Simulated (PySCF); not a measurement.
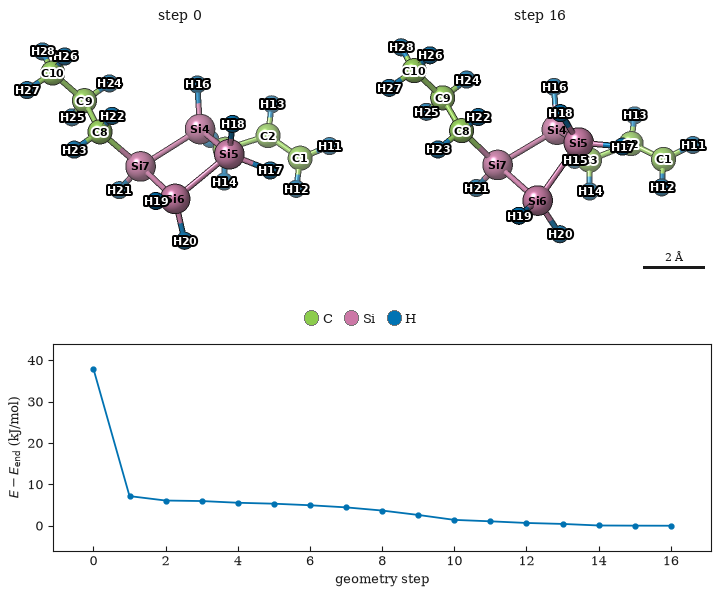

First and last geometry of a relaxation of C6H18Si4, with the history of the run. The picture is a ball-and-stick view, seen from a free direction.

The start comes from GFN2-xTB. Its atoms were then displaced at random by about 0.01 Å.

Level of theory: PBE0-D3(BJ)/def2-SVP geometry optimisation, gas phase (PySCF). 

Q: Read the history and describe the run.

A: It converged. The energy falls by 37.9 kJ/mol in 16 geometry steps. The atom that moves furthest after the best rigid fit is H18 (1.15 Å). Largest moves by element: H 1.15 Å, Si 0.53 Å, C 0.39 Å. Some distances before and after: Si6–H20 1.452 → 1.499 Å, C1–H11 1.057 → 1.093 Å, C1–H12 1.061 → 1.095 Å, C10–H26 1.070 → 1.102 Å. Among the angles between lasting bonds that change: C8–Si7–H21 103.8° → 111.2°, H19–Si6–H20 102.3° → 109.2°, C3–Si4–H16 104.4° → 110.3°. Among other motions, torsion angles change about Si5–Si6 by about 20°, Si4–Si5 by about 20°. The run took 17 min on 1 thread of Intel(R) Xeon(R) Platinum 8375C CPU @ 2.90GHz, on a shared host.

```json
{"step": "0", "E − E(0), kJ/mol": "0.00"}
{"step": "1", "E − E(0), kJ/mol": "-30.77"}
{"step": "2", "E − E(0), kJ/mol": "-31.84"}
{"step": "3", "E − E(0), kJ/mol": "-31.96"}
{"step": "4", "E − E(0), kJ/mol": "-32.38"}
{"step": "5", "E − E(0), kJ/mol": "-32.60"}
{"step": "6", "E − E(0), kJ/mol": "-32.98"}
{"step": "7", "E − E(0), kJ/mol": "-33.49"}
{"step": "8", "E − E(0), kJ/mol": "-34.26"}
{"step": "9", "E − E(0), kJ/mol": "-35.33"}
{"step": "10", "E − E(0), kJ/mol": "-36.52"}
{"step": "11", "E − E(0), kJ/mol": "-36.86"}
{"step": "12", "E − E(0), kJ/mol": "-37.26"}
{"step": "13", "E − E(0), kJ/mol": "-37.50"}
{"step": "14", "E − E(0), kJ/mol": "-37.87"}
{"step": "15", "E − E(0), kJ/mol": "-37.91"}
{"step": "16", "E − E(0), kJ/mol": "-37.93"}
```
